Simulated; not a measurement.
# Nudged elastic band of Si2H7ClO2

The run: nudged elastic band of Si2H7ClO2. Method and program: RKS revPBE-D4/def2-SVP.

It belongs to a series of runs on one base structure; here: band between the two ends. Figures and captions count atoms from 1; the log counts them from 0 in places.

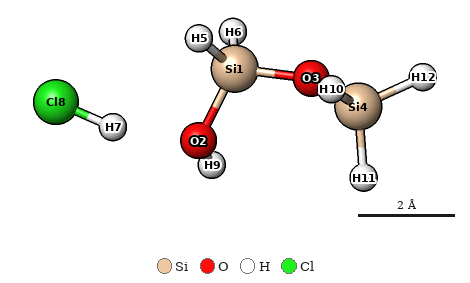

The structure as given in the input (ball-and-stick view, seen at a tilt; atoms are numbered from 1 in the order of the input).

### Input file
```yaml
crystal:
  periodic: [false, false, false]
  atoms:
    - { symbol: Si, position_ang: [-0.409566, -0.506011, 0.636228] }
    - { symbol: O, position_ang: [0.975383, -1.23974, -0.030004] }
    - { symbol: O, position_ang: [-1.116223, 0.518204, -0.475371] }
    - { symbol: Si, position_ang: [-0.819976, 1.955569, -1.306345] }
    - { symbol: H, position_ang: [0.119645, 0.245507, 1.814682] }
    - { symbol: H, position_ang: [-1.439435, -1.53564, 0.981455] }
    - { symbol: H, position_ang: [1.889275, -2.04792, 1.328787] }
    - { symbol: Cl, position_ang: [2.222525, -2.641268, 2.458171] }
    - { symbol: H, position_ang: [0.804171, -1.884551, -0.740912] }
    - { symbol: H, position_ang: [-0.13086, 2.946596, -0.406769] }
    - { symbol: H, position_ang: [0.046883, 1.68418, -2.505208] }
    - { symbol: H, position_ang: [-2.141822, 2.505173, -1.754615] }
basis:
  gaussian: { orbitals: def2-SVP }
hamiltonian:
  xc: revpbe
  dispersion: d4
neb:
  order_check: false
  images: 5
  f_tol: 0.05
  max_iterations: 60
  final_atoms:
    - { symbol: Si, position_ang: [-0.83731222, -0.87090025, 1.17015675] }
    - { symbol: O, position_ang: [1.83293706, -0.11902492, -0.23466609] }
    - { symbol: O, position_ang: [-1.19775662, 0.24503999, 0.01051938] }
    - { symbol: Si, position_ang: [-0.52790708, 1.29501916, -1.1422781] }
    - { symbol: H, position_ang: [0.15944762, -0.38555606, 2.18020895] }
    - { symbol: H, position_ang: [-2.11486805, -1.28184596, 1.82911067] }
    - { symbol: H, position_ang: [2.23864128, -0.03590744, 0.64781084] }
    - { symbol: Cl, position_ang: [-0.0476141, -2.63773225, 0.32737924] }
    - { symbol: H, position_ang: [1.69616891, -1.08448089, -0.32186178] }
    - { symbol: H, position_ang: [0.41571044, 2.27813689, -0.51526398] }
    - { symbol: H, position_ang: [0.09529551, 0.54089334, -2.27710338] }
    - { symbol: H, position_ang: [-1.71274276, 2.0564574, -1.67391353] }
  initial_path:
    images:
      - { positions_ang: [[-0.409566, -0.506011, 0.636228], [0.975383, -1.23974, -0.030004], [-1.116223, 0.518204, -0.475371], [-0.819976, 1.955569, -1.306345], [0.119645, 0.245507, 1.814682], [-1.439435, -1.53564, 0.981455], [1.889275, -2.04792, 1.328787], [2.222525, -2.641268, 2.458171], [0.804171, -1.884551, -0.740912], [-0.13086, 2.946596, -0.406769], [0.046883, 1.68418, -2.505208], [-2.141822, 2.505173, -1.754615]] }
      - { positions_ang: [[-0.33793495, -0.4962188, 0.74906635], [1.08126504, -1.22570462, -0.10784829], [-1.01345394, 0.5184771, -0.36760797], [-0.80291185, 1.89976083, -1.26172257], [0.24033879, 0.30556763, 1.83602326], [-1.38171815, -1.5070856, 0.98438903], [1.81590101, -2.01337817, 1.11658712], [1.81736874, -2.50115094, 2.40203728], [0.83995226, -1.84506714, -0.80453545], [-0.2005497, 2.95342585, -0.41173672], [0.08655966, 1.61250435, -2.42006958], [-2.14481691, 2.29896851, -1.71448346]] }
      - { positions_ang: [[-0.2663039, -0.4864266, 0.8619047], [1.18714709, -1.21166925, -0.18569257], [-0.91068489, 0.5187502, -0.25984494], [-0.7858477, 1.84395266, -1.21710014], [0.36103257, 0.36562825, 1.85736452], [-1.32400129, -1.4785312, 0.98732307], [1.74252702, -1.97883634, 0.90438725], [1.41221247, -2.36103388, 2.34590355], [0.87573352, -1.80558328, -0.86815891], [-0.27023939, 2.96025571, -0.41670445], [0.12623632, 1.54082869, -2.33493115], [-2.14781182, 2.09276403, -1.67435192]] }
      - { positions_ang: [[-0.19467286, -0.4766344, 0.97474305], [1.29302913, -1.19763387, -0.26353686], [-0.80791583, 0.5190233, -0.15208191], [-0.76878355, 1.7881445, -1.17247772], [0.48172636, 0.42568888, 1.87870578], [-1.26628444, -1.4499768, 0.9902571], [1.66915303, -1.9442945, 0.69218737], [1.00705621, -2.22091682, 2.28976983], [0.91151478, -1.76609942, -0.93178236], [-0.33992909, 2.96708556, -0.42167217], [0.16591298, 1.46915304, -2.24979273], [-2.15080673, 1.88655954, -1.63422038]] }
      - { positions_ang: [[-0.40888598, -0.60805635, 1.03988095], [1.47299844, -0.83809755, -0.25391327], [-0.93786276, 0.42769553, -0.09788148], [-0.68849139, 1.62376938, -1.16241118], [0.37430011, 0.1552739, 1.97920684], [-1.54914564, -1.39393318, 1.26987496], [1.85898245, -1.30816548, 0.6773952], [0.65549944, -2.3598553, 1.63563963], [1.17306616, -1.53889324, -0.7284755], [-0.08804924, 2.737436, -0.45286944], [0.14237382, 1.15973314, -2.25889628], [-2.00478541, 1.94319216, -1.64745143]] }
      - { positions_ang: [[-0.6230991, -0.7394783, 1.10501885], [1.65296775, -0.47856124, -0.24428968], [-1.06780969, 0.33636776, -0.04368105], [-0.60819923, 1.45939427, -1.15234464], [0.26687387, -0.11514108, 2.0797079], [-1.83200685, -1.33788957, 1.54949281], [2.04881186, -0.67203646, 0.66260302], [0.30394267, -2.49879378, 0.98150944], [1.43461753, -1.31168707, -0.52516864], [0.1638306, 2.50778644, -0.48406671], [0.11883467, 0.85031324, -2.26799983], [-1.85876408, 1.99982478, -1.66068248]] }
      - { positions_ang: [[-0.83731222, -0.87090025, 1.17015675], [1.83293706, -0.11902492, -0.23466609], [-1.19775662, 0.24503999, 0.01051938], [-0.52790708, 1.29501916, -1.1422781], [0.15944762, -0.38555606, 2.18020895], [-2.11486805, -1.28184596, 1.82911067], [2.23864128, -0.03590744, 0.64781084], [-0.0476141, -2.63773225, 0.32737924], [1.69616891, -1.08448089, -0.32186178], [0.41571044, 2.27813689, -0.51526398], [0.09529551, 0.54089334, -2.27710338], [-1.71274276, 2.0564574, -1.67391353]] }
```

Run on 2 threads of AMD EPYC (Zen 5), 16 GiB of memory available, shared host.

Launched with:
```bash
dft run input.yaml --threads 2 --pin off --max-ram 3072MiB --backend cpu --events-out ev --progress --plain --runs-dir out
```

### The program's output
```
Engine: dft, x86_64-unknown-linux-gnu
Functional definition: revPBE
  parameter kappa = 1.245
  parameter beta = 0.06672455060314922
  exchange = pbe_x(kappa = kappa, mu = beta*pi^2/3)
  correlation = pbe_c(beta = beta)
1279 factors; their error is unknown
mean field evaluation 1: about -32461.3768 eV, gradient 7.0e1 eV
mean field evaluation 2: about -32424.5086 eV, gradient 1.5e2 eV
mean field evaluation 4: about -32469.8253 eV, gradient 1.0e1 eV
mean field evaluation 8: about -32470.0134 eV, gradient 1.3e-1 eV
mean field evaluation 16: about -32469.9282 eV, gradient 6.6e-5 eV
mean field -32469.92822322 eV, -1193.2478532956 hartree, gradient 6.6e-5 eV, S^2 0.000000; 0 other end points of the search recorded, 0 dependent functions left out
the calculation of the forces begins
reference -32469.92827486 eV, -1193.2478551934 hartree; 34, 34 occupied and 83, 83 virtual orbitals, 1279 factors
1279 factors; their error is unknown
mean field evaluation 32: about -32469.9522 eV, gradient 3.6e-4 eV
mean field -32469.95217813 eV, -1193.2487336224 hartree, gradient 1.1e-5 eV, S^2 0.000000; 0 other end points of the search recorded, 0 dependent functions left out
[... from here on the field's lines of each further geometry are left out, up to the last ...]
NEB iter   1: max|band force component| = 4.411e0 eV/Å  barrier→ = 1.9473 eV  barrier← = 2.0849 eV  Δτ_max = 0.2000 Å  (189 SCF iters)
NEB iter   2: max|band force component| = 2.346e0 eV/Å  barrier→ = 1.0865 eV  barrier← = 1.2240 eV  Δτ_max = 0.2000 Å  (149 SCF iters)
NEB iter   3: max|band force component| = 2.466e0 eV/Å  barrier→ = 0.9134 eV  barrier← = 1.0509 eV  Δτ_max = 0.0997 Å  (153 SCF iters)
NEB iter   4: max|band force component| = 7.303e-1 eV/Å  barrier→ = 0.8676 eV  barrier← = 1.0052 eV  Δτ_max = 0.2000 Å  (144 SCF iters)
NEB iter   5: max|band force component| = 1.439e0 eV/Å  barrier→ = 0.7831 eV  barrier← = 0.9206 eV  Δτ_max = 0.1013 Å  (142 SCF iters)
NEB iter   6: max|band force component| = 2.970e-1 eV/Å  barrier→ = 0.6915 eV  barrier← = 0.8291 eV  CI = image 3  Δτ_max = 0.2000 Å  (143 SCF iters)
NEB iter   7: max|band force component| = 7.027e-1 eV/Å  barrier→ = 0.7251 eV  barrier← = 0.8627 eV  CI = image 3  Δτ_max = 0.0922 Å  (142 SCF iters)
NEB iter   8: max|band force component| = 6.692e-1 eV/Å  barrier→ = 0.7095 eV  barrier← = 0.8471 eV  CI = image 3  Δτ_max = 0.1021 Å  (142 SCF iters)
NEB iter   9: max|band force component| = 5.414e-1 eV/Å  barrier→ = 0.6985 eV  barrier← = 0.8361 eV  CI = image 3  Δτ_max = 0.1011 Å  (143 SCF iters)
NEB iter  10: max|band force component| = 6.095e-1 eV/Å  barrier→ = 0.6989 eV  barrier← = 0.8365 eV  CI = image 3  Δτ_max = 0.0507 Å  (142 SCF iters)
NEB iter  11: max|band force component| = 1.370e-1 eV/Å  barrier→ = 0.6915 eV  barrier← = 0.8291 eV  CI = image 3  Δτ_max = 0.1001 Å  (145 SCF iters)
NEB iter  12: max|band force component| = 7.366e-2 eV/Å  barrier→ = 0.6858 eV  barrier← = 0.8234 eV  CI = image 3  Δτ_max = 0.1001 Å  (146 SCF iters)
NEB iter  13: max|band force component| = 2.041e-1 eV/Å  barrier→ = 0.6807 eV  barrier← = 0.8183 eV  CI = image 3  Δτ_max = 0.0500 Å  (140 SCF iters)
NEB iter  14: max|band force component| = 3.319e-1 eV/Å  barrier→ = 0.6776 eV  barrier← = 0.8152 eV  CI = image 3  Δτ_max = 0.0251 Å  (143 SCF iters)
NEB iter  15: max|band force component| = 9.159e-2 eV/Å  barrier→ = 0.6763 eV  barrier← = 0.8138 eV  CI = image 3  Δτ_max = 0.0505 Å  (151 SCF iters)
NEB iter  16: max|band force component| = 4.033e-1 eV/Å  barrier→ = 0.6738 eV  barrier← = 0.8114 eV  CI = image 3  Δτ_max = 0.0250 Å  (143 SCF iters)
NEB iter  17: max|band force component| = 7.722e-2 eV/Å  barrier→ = 0.6727 eV  barrier← = 0.8103 eV  CI = image 3  Δτ_max = 0.0503 Å  (145 SCF iters)
NEB iter  18: max|band force component| = 2.202e-1 eV/Å  barrier→ = 0.6702 eV  barrier← = 0.8078 eV  CI = image 3  Δτ_max = 0.0250 Å  (145 SCF iters)
NEB iter  19: max|band force component| = 6.198e-2 eV/Å  barrier→ = 0.6688 eV  barrier← = 0.8063 eV  CI = image 3  Δτ_max = 0.0505 Å  (149 SCF iters)
NEB iter  20: max|band force component| = 1.395e-1 eV/Å  barrier→ = 0.6665 eV  barrier← = 0.8041 eV  CI = image 3  Δτ_max = 0.0251 Å  (144 SCF iters)
NEB iter  21: max|band force component| = 4.085e-2 eV/Å  barrier→ = 0.6651 eV  barrier← = 0.8027 eV  CI = image 3  Δτ_max = 0.0373 Å  (150 SCF iters)
NEB iter  22: max|band force component| = 5.857e-2 eV/Å  barrier→ = 0.6637 eV  barrier← = 0.8013 eV  CI = image 3  Δτ_max = 0.0501 Å  (29 SCF iters)
NEB iter  23: max|band force component| = 2.033e-1 eV/Å  barrier→ = 0.6628 eV  barrier← = 0.8004 eV  CI = image 3  Δτ_max = 0.0250 Å  (146 SCF iters)
NEB iter  24: max|band force component| = 6.198e-2 eV/Å  barrier→ = 0.6622 eV  barrier← = 0.7997 eV  CI = image 3  Δτ_max = 0.0506 Å  (147 SCF iters)
NEB iter  25: max|band force component| = 2.180e-1 eV/Å  barrier→ = 0.6618 eV  barrier← = 0.7994 eV  CI = image 3  Δτ_max = 0.0248 Å  (149 SCF iters)
the calculation of the forces begins
reference -32469.90083894 eV, -1193.2468469418 hartree; 34, 34 occupied and 83, 83 virtual orbitals, 1279 factors
1279 factors; their error is unknown
mean field evaluation 1056: about -32469.0071 eV, gradient 1.1e1 eV
mean field -32469.15514546 eV, -1193.2194432117 hartree, gradient 1.5e-5 eV, S^2 0.000000; 1 other end points of the search recorded, 0 dependent functions left out
the calculation of the forces begins
reference -32469.15519393 eV, -1193.2194449929 hartree; 34, 34 occupied and 83, 83 virtual orbitals, 1279 factors
NEB iter  26: max|band force component| = 3.947e-2 eV/Å  barrier→ = 0.6618 eV  barrier← = 0.7994 eV  CI = image 3  Δτ_max = 0.0000 Å  (283 SCF iters)
```

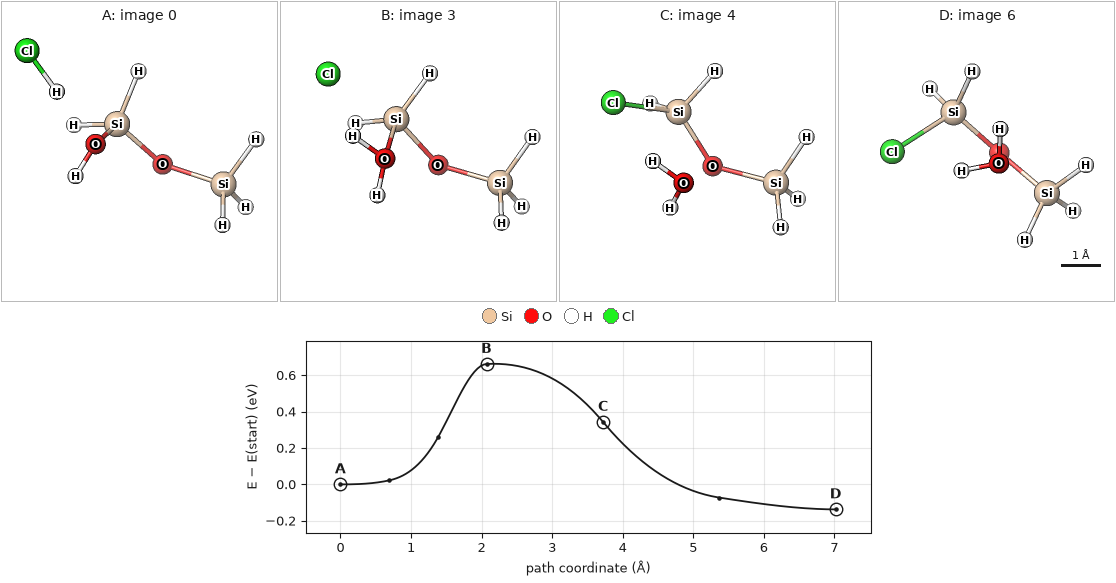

Images of the last band (counted from 0; ball-and-stick, seen at a tilt) above the energy along the path; the line is a cubic interpolation that uses the forces. The highest image is number 3, 0.662 eV above the start and 0.799 eV above the end (the climbing image); the end lies 0.138 eV below the start. The path is 7.02 Å long. The band converged in 26 iterations.

```
Total energy: -32469.97348777 eV, -1193.2495167370 hartree
Atom 0 at    -0.214085    -0.569269     0.980608 Å, force     0.028667    -0.011275    -0.017376 eV/Å
Atom 1 at     1.167600    -1.171185    -0.178706 Å, force    -0.031688     0.028290     0.008865 eV/Å
Atom 2 at    -0.961410     0.262104    -0.309956 Å, force    -0.001412    -0.001672    -0.005052 eV/Å
Atom 3 at    -0.715658     1.688057    -1.160044 Å, force     0.003097     0.001401     0.002532 eV/Å
Atom 4 at     0.254284     0.523193     1.877806 Å, force     0.000104     0.001881    -0.000050 eV/Å
Atom 5 at    -1.287274    -1.550376     1.288210 Å, force    -0.002914    -0.000405    -0.003122 eV/Å
Atom 6 at     1.562035    -1.866888     0.522834 Å, force     0.009562    -0.019155     0.003245 eV/Å
Atom 7 at     1.269964    -2.105072     2.285175 Å, force    -0.002161     0.004399     0.007323 eV/Å
Atom 8 at     0.851386    -1.565425    -1.018653 Å, force     0.001038    -0.004769     0.002006 eV/Å
Atom 9 at    -0.090069     2.740278    -0.280213 Å, force    -0.000976    -0.000040     0.001430 eV/Å
Atom 10 at     0.201270     1.436513    -2.331489 Å, force    -0.003541     0.000940    -0.001090 eV/Å
Atom 11 at    -2.038043     2.178168    -1.675472 Å, force     0.000224     0.000405     0.001291 eV/Å
Dipole moment:    -0.037381     0.046482    -0.703228 e Å
this run last wrote the band of iteration 26 to [file]; this run last wrote the band within `neb.f_tol` of iteration 21 to [file]
```

### The last band as extended XYZ (Å, eV, eV/Å)
```
12
Properties=species:S:1:pos:R:3:forces:R:3 image=0 energy=-32470.63523
Si   -0.4096   -0.5060    0.6362    0.0075   0.0040  -0.0017
O     0.9754   -1.2397   -0.0300   -0.0021   0.0025  -0.0001
O    -1.1162    0.5182   -0.4754   -0.0008   0.0029  -0.0019
Si   -0.8200    1.9556   -1.3063    0.0003  -0.0059   0.0028
H     0.1196    0.2455    1.8147   -0.0013  -0.0022  -0.0032
H    -1.4394   -1.5356    0.9815   -0.0021  -0.0020   0.0009
H     1.8893   -2.0479    1.3288   -0.0037   0.0035  -0.0063
Cl    2.2225   -2.6413    2.4582    0.0027  -0.0050   0.0083
H     0.8042   -1.8846   -0.7409    0.0005   0.0018   0.0016
H    -0.1309    2.9466   -0.4068    0.0009  -0.0010   0.0001
H     0.0469    1.6842   -2.5052   -0.0007   0.0003  -0.0011
H    -2.1418    2.5052   -1.7546   -0.0011   0.0011   0.0007
12
Properties=species:S:1:pos:R:3:forces:R:3 image=1 energy=-32470.61326
Si   -0.3256   -0.4689    0.7018   -0.0173   0.0026  -0.0086
O     1.0280   -1.1071   -0.1228   -0.0084  -0.0022   0.0063
O    -1.1918    0.4924   -0.3588    0.0086   0.0205  -0.0034
Si   -0.8159    1.8655   -1.2678   -0.0173   0.0166  -0.0095
H     0.2710    0.3365    1.8089   -0.0031  -0.0111   0.0003
H    -1.2555   -1.5469    1.1565   -0.0089   0.0021  -0.0159
H     1.7621   -2.0840    1.2020    0.0191  -0.0089   0.0310
Cl    1.8555   -2.6428    2.3966    0.0464  -0.0481   0.0201
H     0.8099   -1.6421   -0.9085    0.0029  -0.0161   0.0137
H    -0.1245    2.8822   -0.3992   -0.0035   0.0162  -0.0147
H     0.0901    1.4952   -2.4110   -0.0123   0.0084  -0.0097
H    -2.1033    2.4201   -1.7975   -0.0061   0.0200  -0.0096
12
Properties=species:S:1:pos:R:3:forces:R:3 image=2 energy=-32470.37741
Si   -0.2554   -0.5083    0.7867   -0.0568   0.0633  -0.2028
O     1.0662   -1.1180   -0.1771   -0.1106   0.0716   0.0103
O    -1.1304    0.3640   -0.3406   -0.1866   0.1214  -0.0567
Si   -0.7581    1.7615   -1.1995   -0.0500   0.0729  -0.0537
H     0.3106    0.4217    1.8107    0.0416  -0.1102  -0.0725
H    -1.1988   -1.5557    1.2752    0.0933  -0.0127  -0.0257
H     1.6143   -2.0065    0.9437    0.0630  -0.1414   0.4777
Cl    1.5415   -2.3364    2.2779    0.2955  -0.2583   0.0262
H     0.7871   -1.5201   -1.0221   -0.0431   0.0485   0.0084
H    -0.0887    2.7617   -0.2940   -0.0105   0.0231  -0.0220
H     0.1688    1.4450   -2.3434   -0.0199   0.0070  -0.0146
H    -2.0570    2.2913   -1.7175   -0.0159   0.1149  -0.0745
12
Properties=species:S:1:pos:R:3:forces:R:3 image=3 energy=-32469.97344
Si   -0.2141   -0.5693    0.9806    0.0287  -0.0113  -0.0174
O     1.1676   -1.1712   -0.1787   -0.0317   0.0283   0.0089
O    -0.9614    0.2621   -0.3100   -0.0014  -0.0017  -0.0051
Si   -0.7157    1.6881   -1.1600    0.0031   0.0014   0.0025
H     0.2543    0.5232    1.8778    0.0001   0.0019  -0.0001
H    -1.2873   -1.5504    1.2882   -0.0029  -0.0004  -0.0031
H     1.5620   -1.8669    0.5228    0.0096  -0.0192   0.0032
Cl    1.2700   -2.1051    2.2852   -0.0022   0.0044   0.0073
H     0.8514   -1.5654   -1.0187    0.0010  -0.0048   0.0020
H    -0.0901    2.7403   -0.2802   -0.0010   0.0000   0.0014
H     0.2013    1.4365   -2.3315   -0.0035   0.0009  -0.0011
H    -2.0380    2.1782   -1.6755    0.0002   0.0004   0.0013
12
Properties=species:S:1:pos:R:3:forces:R:3 image=4 energy=-32470.29189
Si   -0.5757   -0.5973    1.2472   -0.1343  -0.0216   0.0968
O     1.8115   -0.8541   -0.5420    0.2011   0.0829  -0.1491
O    -0.8446   -0.0389   -0.3122    0.0708  -0.0599   0.0618
Si   -0.6020    1.4653   -1.0782    0.0281  -0.0974   0.0004
H    -0.1069    0.5519    2.0776   -0.0626   0.0362   0.0633
H    -1.8558   -1.2664    1.5999   -0.1977   0.1411   0.1737
H     1.9606   -1.5038    0.1767    0.1210   0.1049  -0.1325
Cl    0.7287   -2.1840    1.8580   -0.1604   0.0044  -0.1651
H     1.1636   -1.3267   -1.0994    0.0551   0.0532  -0.0265
H    -0.1130    2.4916   -0.0909    0.0335  -0.0841   0.0239
H     0.3641    1.3396   -2.2164    0.0190  -0.0773   0.0102
H    -1.9306    1.9229   -1.6202    0.0265  -0.0826   0.0430
12
Properties=species:S:1:pos:R:3:forces:R:3 image=5 energy=-32470.70788
Si   -0.8145   -0.7444    1.2511    0.0195  -0.0338   0.0281
O     1.9397   -0.3094   -0.4247   -0.0163   0.0397  -0.0008
O    -1.0696   -0.0671   -0.2396   -0.0218  -0.0157  -0.0313
Si   -0.5424    1.3054   -1.0900    0.0009   0.0021  -0.0071
H    -0.0477    0.1777    2.1510    0.0040  -0.0254  -0.0007
H    -2.1326   -1.1486    1.8273   -0.0136   0.0220   0.0169
H     2.1761   -0.7829    0.3956    0.0116   0.0232   0.0085
Cl    0.2764   -2.5417    1.1160   -0.0241   0.0134  -0.0227
H     1.5394   -1.0330   -0.9444    0.0120   0.0044   0.0055
H     0.1852    2.2489   -0.1764    0.0218  -0.0120  -0.0136
H     0.2852    0.9199   -2.2781   -0.0076  -0.0230   0.0066
H    -1.7950    1.9754   -1.5877    0.0135   0.0049   0.0106
12
Properties=species:S:1:pos:R:3:forces:R:3 image=6 energy=-32470.77281
Si   -0.8373   -0.8709    1.1702    0.0053  -0.0067   0.0138
O     1.8329   -0.1190   -0.2347   -0.0015   0.0088  -0.0078
O    -1.1978    0.2450    0.0105   -0.0036   0.0062  -0.0094
Si   -0.5279    1.2950   -1.1423   -0.0027   0.0007   0.0021
H     0.1594   -0.3856    2.1802   -0.0016   0.0025   0.0031
H    -2.1149   -1.2818    1.8291    0.0015   0.0015  -0.0035
H     2.2386   -0.0359    0.6478    0.0009  -0.0036   0.0043
Cl   -0.0476   -2.6377    0.3274   -0.0023  -0.0026  -0.0041
H     1.6962   -1.0845   -0.3219    0.0026  -0.0045   0.0021
H     0.4157    2.2781   -0.5153    0.0002  -0.0009  -0.0006
H     0.0953    0.5409   -2.2771   -0.0002  -0.0008   0.0004
H    -1.7127    2.0565   -1.6739    0.0014  -0.0006  -0.0003
```

### Results in brief

```tsv
quantity	value
outcome	converged
highest image above the start	0.662 eV
highest image above the end	0.799 eV
wall time	1.7 min (CPU time 3.3 min)
peak memory	0.17 GiB
```

### Notes

Whether the highest image is a saddle point, and of what order, was not checked.
